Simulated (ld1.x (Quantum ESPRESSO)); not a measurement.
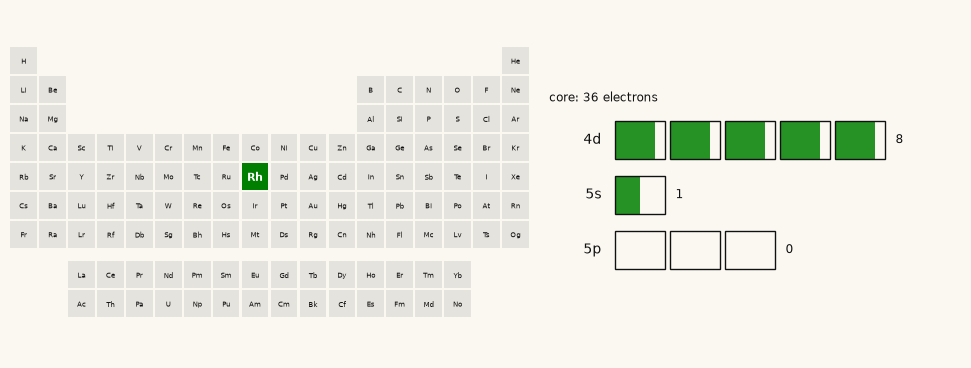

Left, the place of rhodium in the periodic table; right, the valence shells of the reference configuration: a box for each of the 2l + 1 orbitals, shaded by the share of the shell that is filled, with the electron count at the right.

Pseudopotential generation for Rh (part 1 of 2)

Rhodium (Rh, Z = 45), core [Kr], reference valence 4d8 5s1 5p0, valence charge 9. Computed at this level: TM potential, PBE, non-relativistic, made with ld1.x (Quantum ESPRESSO) 7.5.

Input:
```
 &input
   title='Rh', zed=45., rel=0, dft='PBE', iswitch=3,
   config='[Kr] 4d8 5s1 5p0',
   nld=3, rlderiv=3.25, eminld=-2.0, emaxld=5.0, deld=0.02
 /
 &inputp
   pseudotype=2, tm=.true., lloc=-1, rcloc=2.45,
   nlcc=.true., rcore=0.95,
   file_pseudopw='Rh.UPF', file_wfcaegen='ae.wfc', file_wfcncgen='nc.wfc', file_beta='beta', file_chi='chi'
 /
3
5S  1  0   1.00   0.00  2.80  2.80  0.0
5P  2  1   0.00   0.00  3.00  3.00  0.0
4D  3  2   8.00   0.00  1.95  1.95  0.0
 &test
   configts(1)='4d8 5s1 5p0'
 /
```

Input of the test run:
```
 &input
   title='Rh', zed=45., rel=0, dft='PBE', iswitch=2,
   config='[Kr] 4d8 5s1 5p0'
 /
 &test
   file_pseudo='Rh.UPF', nconf=8,
   configts(1)='4d8 5s1 5p0',
   configts(2)='4d8 5s0 5p0',
   configts(3)='4d7 5s0 5p0',
   configts(4)='4d6 5s0 5p0',
   configts(5)='4d8 5s0.5 5p0',
   configts(6)='4d9 5s0 5p0',
   configts(7)='4d7 5s1 5p0',
   configts(8)='4d7 5s1 5p1'
 /
```

Hardware: 1 CPU thread, shared host.

Run as:
```bash
ld1.x < Rh.in > Rh.out
```

The program's output:
```
     Program LD1 v.7.5
     --------------------------- All-electron run ----------------------------

     Rh

     atomic number is 45.00
     dft =PBE   lsd =0 sic =0 latt =0  beta=0.20 tr2=1.0E-14
     Exchange-correlation= PBE
                           (   1   4   3   4   0   0   0)
     mesh =1233 r(mesh) =  98.82371 a.u. xmin = -7.00 dx = 0.01250
     1 Ry =  13.60569312 eV

     n l     nl                  e(Ry)          e(Ha)          e(eV)
     1 0     1S 1( 2.00)     -1644.3316      -822.1658    -22372.2712
     2 0     2S 1( 2.00)      -233.8383      -116.9192     -3181.5328
     2 1     2P 1( 6.00)      -216.7850      -108.3925     -2949.5100
     3 0     3S 1( 2.00)       -41.6045       -20.8023      -566.0586
     3 1     3P 1( 6.00)       -34.8512       -17.4256      -474.1748
     4 0     4S 1( 2.00)        -5.6504        -2.8252       -76.8782
     4 1     4P 1( 6.00)        -3.6053        -1.8026       -49.0523
     3 2     3D 1(10.00)       -22.4080       -11.2040      -304.8764
     4 2     4D 1( 8.00)        -0.4637        -0.2318        -6.3083
     5 0     5S 1( 1.00)        -0.2892        -0.1446        -3.9342
     5 1     5P 1( 0.00)        -0.0634        -0.0317        -0.8626

     final scf error:  1.7E-15 reached in  32 iterations

     Etot =   -9375.217081 Ry,   -4687.608541 Ha, -127556.326566 eV

     Ekin =    9371.058860 Ry,    4685.529430 Ha,  127499.751090 eV
     Encl =  -22322.450072 Ry,  -11161.225036 Ha, -303712.405433 eV
     Eh   =    3847.484876 Ry,    1923.742438 Ha,   52347.698515 eV
     Exc  =    -271.310745 Ry,    -135.655373 Ha,   -3691.370739 eV

     normalization and overlap integrals

     s(1S/1S) =  1.000000  <r> =   0.0339  <r2> =    0.0015  r(max) =   0.0225
     s(2S/2S) =  1.000000  <r> =   0.1473  <r2> =    0.0255  r(max) =   0.1247
     s(2P/2P) =  1.000000  <r> =   0.1260  <r2> =    0.0193  r(max) =   0.0984
     s(3S/3S) =  1.000000  <r> =   0.4030  <r2> =    0.1856  r(max) =   0.3609
     s(3P/3P) =  1.000000  <r> =   0.3959  <r2> =    0.1819  r(max) =   0.3520
     s(4S/4S) =  1.000000  <r> =   1.0101  <r2> =    1.1568  r(max) =   0.9101
     s(4P/4P) =  1.000000  <r> =   1.0949  <r2> =    1.3756  r(max) =   0.9568
     s(3D/3D) =  1.000000  <r> =   0.3700  <r2> =    0.1634  r(max) =   0.2918
     s(4D/4D) =  1.000000  <r> =   1.5705  <r2> =    3.0817  r(max) =   1.1398
     s(5S/5S) =  1.000000  <r> =   3.4635  <r2> =   13.9615  r(max) =   2.7686
     s(5P/5P) =  1.000000  <r> =   5.4123  <r2> =   35.3726  r(max) =   3.9782

     ------------------------ End of All-electron run ------------------------

     --------------------- Generating NC pseudopotential ---------------------

      Generating local potential from pseudized AE potential:
      Matching radius rcloc =   2.4500

      Local pseudo, rcloc= 2.443 Estimated cut-off energy=     4.18 Ry

      Computing core charge for nlcc:

       r > 0.96 : true rho core
       r < 0.96 : rho core = a sin(br)/r    a=  13.73  b=   2.32

      Integrated core pseudo-charge :  10.29

      Wfc   5S  rcut= 2.769  Using Troullier-Martins method

      Wfc   5P  rcut= 2.984  Using Troullier-Martins method

      Wfc   4D  rcut= 1.951  Using Troullier-Martins method

     ------------------- End of pseudopotential generation -------------------

     --------------------------- All-electron run ----------------------------

     Rh

     atomic number is 45.00
     dft =PBE   lsd =0 sic =0 latt =0  beta=0.20 tr2=1.0E-14
     Exchange-correlation= PBE
                           (   1   4   3   4   0   0   0)
     mesh =1233 r(mesh) =  98.82371 a.u. xmin = -7.00 dx = 0.01250
     1 Ry =  13.60569312 eV

     n l     nl                  e(Ry)          e(Ha)          e(eV)
     1 0     1S 1( 2.00)     -1644.3316      -822.1658    -22372.2712
     2 0     2S 1( 2.00)      -233.8383      -116.9192     -3181.5328
     2 1     2P 1( 6.00)      -216.7850      -108.3925     -2949.5100
     3 0     3S 1( 2.00)       -41.6045       -20.8023      -566.0586
     3 1     3P 1( 6.00)       -34.8512       -17.4256      -474.1748
     4 0     4S 1( 2.00)        -5.6504        -2.8252       -76.8782
     4 1     4P 1( 6.00)        -3.6053        -1.8026       -49.0523
     3 2     3D 1(10.00)       -22.4080       -11.2040      -304.8764
     4 2     4D 1( 8.00)        -0.4637        -0.2318        -6.3083
     5 0     5S 1( 1.00)        -0.2892        -0.1446        -3.9342
     5 1     5P 1( 0.00)        -0.0634        -0.0317        -0.8626

     final scf error:  1.7E-15 reached in  32 iterations

     Etot =   -9375.217081 Ry,   -4687.608541 Ha, -127556.326566 eV

     Ekin =    9371.058860 Ry,    4685.529430 Ha,  127499.751090 eV
     Encl =  -22322.450072 Ry,  -11161.225036 Ha, -303712.405433 eV
     Eh   =    3847.484876 Ry,    1923.742438 Ha,   52347.698515 eV
     Exc  =    -271.310745 Ry,    -135.655373 Ha,   -3691.370739 eV

     normalization and overlap integrals

     s(1S/1S) =  1.000000  <r> =   0.0339  <r2> =    0.0015  r(max) =   0.0225
     s(2S/2S) =  1.000000  <r> =   0.1473  <r2> =    0.0255  r(max) =   0.1247
     s(2P/2P) =  1.000000  <r> =   0.1260  <r2> =    0.0193  r(max) =   0.0984
     s(3S/3S) =  1.000000  <r> =   0.4030  <r2> =    0.1856  r(max) =   0.3609
     s(3P/3P) =  1.000000  <r> =   0.3959  <r2> =    0.1819  r(max) =   0.3520
     s(4S/4S) =  1.000000  <r> =   1.0101  <r2> =    1.1568  r(max) =   0.9101
     s(4P/4P) =  1.000000  <r> =   1.0949  <r2> =    1.3756  r(max) =   0.9568
     s(3D/3D) =  1.000000  <r> =   0.3700  <r2> =    0.1634  r(max) =   0.2918
     s(4D/4D) =  1.000000  <r> =   1.5705  <r2> =    3.0817  r(max) =   1.1398
     s(5S/5S) =  1.000000  <r> =   3.4635  <r2> =   13.9615  r(max) =   2.7686
     s(5P/5P) =  1.000000  <r> =   5.4123  <r2> =   35.3726  r(max) =   3.9782

     ------------------------ End of All-electron run ------------------------

     Computing logarithmic derivative in   3.23687
     Computing logarithmic derivative in   3.23687
     Computing the partial wave expansion
     R is outside the sphere for l=    0 j= 0.00
     R is outside the sphere for l=    1 j= 0.00
     R is outside the sphere for l=    2 j= 0.00

     ---------------------- Testing the pseudopotential ----------------------

     Rh

     atomic number is 45.00   valence charge is  9.00
     dft =PBE   lsd =0 sic =0 latt =0  beta=0.20 tr2=1.0E-14
     mesh =1233 r(mesh) =  98.82371 xmin = -7.00 dx = 0.01250

     n l     nl             e AE (Ry)        e PS (Ry)    De AE-PS (Ry)
     3 2     4D   1( 8.00)       -0.46365       -0.46365       -0.00000
     1 0     5S   1( 1.00)       -0.28916       -0.28916        0.00000
     2 1     5P   1( 0.00)       -0.06340       -0.06340        0.00000

     eps = 5.1E-16  iter =  6

     Etot =   -9375.217081 Ry,   -4687.608541 Ha, -127556.326566 eV
     Etotps =   -61.260968 Ry,     -30.630484 Ha,    -833.497928 eV

     Ekin =      43.177369 Ry,      21.588684 Ha,     587.458032 eV
     Encl =     -96.466691 Ry,     -48.233345 Ha,   -1312.496193 eV
     Ehrt =      42.552855 Ry,      21.276428 Ha,     578.961089 eV
     Ecxc =     -27.779085 Ry,     -13.889542 Ha,    -377.953704 eV
     (Ecc =     -15.907690 Ry,      -7.953845 Ha,    -216.435154 eV)
     Epseu=     -22.745416 Ry,     -11.372708 Ha,    -309.467153 eV

     ---------------------- End of pseudopotential test ----------------------
```

Output of the test run (extracts):
```
     ---------------------- Testing the pseudopotential ----------------------

     Rh

     atomic number is 45.00   valence charge is  9.00
     dft =PBE   lsd =0 sic =0 latt =0  beta=0.20 tr2=1.0E-14
     mesh =1233 r(mesh) =  98.82371 xmin = -7.00 dx = 0.01250

     n l     nl             e AE (Ry)        e PS (Ry)    De AE-PS (Ry)
     3 2     4D   1( 8.00)       -0.46365       -0.46365       -0.00000
     1 0     5S   1( 1.00)       -0.28916       -0.28916        0.00000
     2 1     5P   1( 0.00)       -0.06340       -0.06340        0.00000

     eps = 7.3E-16  iter =  6

     Etot =   -9375.217081 Ry,   -4687.608541 Ha, -127556.326567 eV
     Etotps =   -61.260968 Ry,     -30.630484 Ha,    -833.497927 eV

     Ekin =      43.177369 Ry,      21.588684 Ha,     587.458032 eV
     Encl =     -96.466691 Ry,     -48.233345 Ha,   -1312.496191 eV
     Ehrt =      42.552855 Ry,      21.276428 Ha,     578.961088 eV
     Ecxc =     -27.779085 Ry,     -13.889542 Ha,    -377.953704 eV
     (Ecc =     -15.907690 Ry,      -7.953845 Ha,    -216.435154 eV)
     Epseu=     -22.745416 Ry,     -11.372708 Ha,    -309.467152 eV

     ---------------------- End of pseudopotential test ----------------------

     ---------------------- Testing the pseudopotential ----------------------

     Rh

     atomic number is 45.00   valence charge is  9.00
     dft =PBE   lsd =0 sic =0 latt =0  beta=0.20 tr2=1.0E-14
     mesh =1233 r(mesh) =  98.82371 xmin = -7.00 dx = 0.01250

     n l     nl             e AE (Ry)        e PS (Ry)    De AE-PS (Ry)
     3 2     4D   1( 8.00)       -1.01282       -1.01100       -0.00182
     1 0     5S   1( 0.00)       -0.74651       -0.74863        0.00212
     2 1     5P   1( 0.00)       -0.44355       -0.44534        0.00179

     eps = 1.5E-16  iter =  7

     Etot =   -9374.705047 Ry,   -4687.352524 Ha, -127549.359993 eV
     Etotps =   -60.748140 Ry,     -30.374070 Ha,    -826.520552 eV
     dEtot_ae =       0.512034 Ry
     dEtot_ps =       0.512828 Ry,   Delta E=      -0.000794 Ry

     Ekin =      43.806536 Ry,      21.903268 Ha,     596.018289 eV
     Encl =     -91.446437 Ry,     -45.723218 Ha,   -1244.192155 eV
     Ehrt =      37.845160 Ry,      18.922580 Ha,     514.909633 eV
     Ecxc =     -27.499512 Ry,     -13.749756 Ha,    -374.149917 eV
     (Ecc =     -15.907690 Ry,      -7.953845 Ha,    -216.435154 eV)
     Epseu=     -23.453888 Ry,     -11.726944 Ha,    -319.106403 eV

     ---------------------- End of pseudopotential test ----------------------

     ---------------------- Testing the pseudopotential ----------------------

     Rh

     atomic number is 45.00   valence charge is  9.00
     dft =PBE   lsd =0 sic =0 latt =0  beta=0.20 tr2=1.0E-14
     mesh =1233 r(mesh) =  98.82371 xmin = -7.00 dx = 0.01250

     n l     nl             e AE (Ry)        e PS (Ry)    De AE-PS (Ry)
     3 2     4D   1( 7.00)       -1.91729       -1.93149        0.01420  !
     1 0     5S   1( 0.00)       -1.38885       -1.40235        0.01350  !
     2 1     5P   1( 0.00)       -0.99786       -1.00325        0.00539  !

     eps = 6.0E-15  iter =  8

     Etot =   -9373.251046 Ry,   -4686.625523 Ha, -127529.577297 eV
     Etotps =   -59.289272 Ry,     -29.644636 Ha,    -806.671638 eV
     dEtot_ae =       1.966035 Ry
     dEtot_ps =       1.971696 Ry,   Delta E=      -0.005661 Ry

     Ekin =      41.645239 Ry,      20.822619 Ha,     566.612339 eV
     Encl =     -82.615871 Ry,     -41.307936 Ha,   -1124.046193 eV
     Ehrt =      30.770583 Ry,      15.385291 Ha,     418.655103 eV
     Ecxc =     -26.553791 Ry,     -13.276895 Ha,    -361.282730 eV
     (Ecc =     -15.907690 Ry,      -7.953845 Ha,    -216.435154 eV)
     Epseu=     -22.535431 Ry,     -11.267715 Ha,    -306.610157 eV

     ---------------------- End of pseudopotential test ----------------------

     ---------------------- Testing the pseudopotential ----------------------

     Rh

     atomic number is 45.00   valence charge is  9.00
     dft =PBE   lsd =0 sic =0 latt =0  beta=0.20 tr2=1.0E-14
     mesh =1233 r(mesh) =  98.82371 xmin = -7.00 dx = 0.01250

     n l     nl             e AE (Ry)        e PS (Ry)    De AE-PS (Ry)
     3 2     4D   1( 6.00)       -2.93911       -2.98470        0.04559  !
     1 0     5S   1( 0.00)       -2.11321       -2.26163        0.14842  !
     2 1     5P   1( 0.00)       -1.64514       -1.67638        0.03124  !

     eps = 7.3E-15  iter =  8

     Etot =   -9370.831532 Ry,   -4685.415766 Ha, -127496.658137 eV
     Etotps =   -56.841054 Ry,     -28.420527 Ha,    -773.361944 eV
     dEtot_ae =       4.385549 Ry
     dEtot_ps =       4.419913 Ry,   Delta E=      -0.034365 Ry

     Ekin =      38.423712 Ry,      19.211856 Ha,     522.781237 eV
     Encl =     -72.626560 Ry,     -36.313280 Ha,    -988.134682 eV
     Ehrt =      23.745706 Ry,      11.872853 Ha,     323.076788 eV
     Ecxc =     -25.391112 Ry,     -12.695556 Ha,    -345.463684 eV
     (Ecc =     -15.907690 Ry,      -7.953845 Ha,    -216.435154 eV)
     Epseu=     -20.992801 Ry,     -10.496400 Ha,    -285.621602 eV

     ---------------------- End of pseudopotential test ----------------------

     ---------------------- Testing the pseudopotential ----------------------

     Rh

     atomic number is 45.00   valence charge is  9.00
     dft =PBE   lsd =0 sic =0 latt =0  beta=0.20 tr2=1.0E-14
     mesh =1233 r(mesh) =  98.82371 xmin = -7.00 dx = 0.01250

     n l     nl             e AE (Ry)        e PS (Ry)    De AE-PS (Ry)
     3 2     4D   1( 8.00)       -0.72618       -0.72494       -0.00124
     1 0     5S   1( 0.50)       -0.50910       -0.50976        0.00066
     2 1     5P   1( 0.00)       -0.24285       -0.24329        0.00044

     eps = 1.6E-16  iter =  7

     Etot =   -9375.018358 Ry,   -4687.509179 Ha, -127553.622806 eV
     Etotps =   -61.062102 Ry,     -30.531051 Ha,    -830.792219 eV
     dEtot_ae =       0.198723 Ry
     dEtot_ps =       0.198866 Ry,   Delta E=      -0.000143 Ry

     Ekin =      43.465523 Ry,      21.732761 Ha,     591.378565 eV
     Encl =     -94.079223 Ry,     -47.039612 Ha,   -1280.013040 eV
     Ehrt =      40.245768 Ry,      20.122884 Ha,     547.571565 eV
     Ecxc =     -27.644479 Ry,     -13.822239 Ha,    -376.122294 eV
     (Ecc =     -15.907690 Ry,      -7.953845 Ha,    -216.435154 eV)
     Epseu=     -23.049690 Ry,     -11.524845 Ha,    -313.607014 eV

     ---------------------- End of pseudopotential test ----------------------
```

(Continued in part 2.) Outcome of the run: generated, with a spurious state above the valence levels.

Timing: the run behind this took 2.3 s of wall time on one thread (processor not recorded).
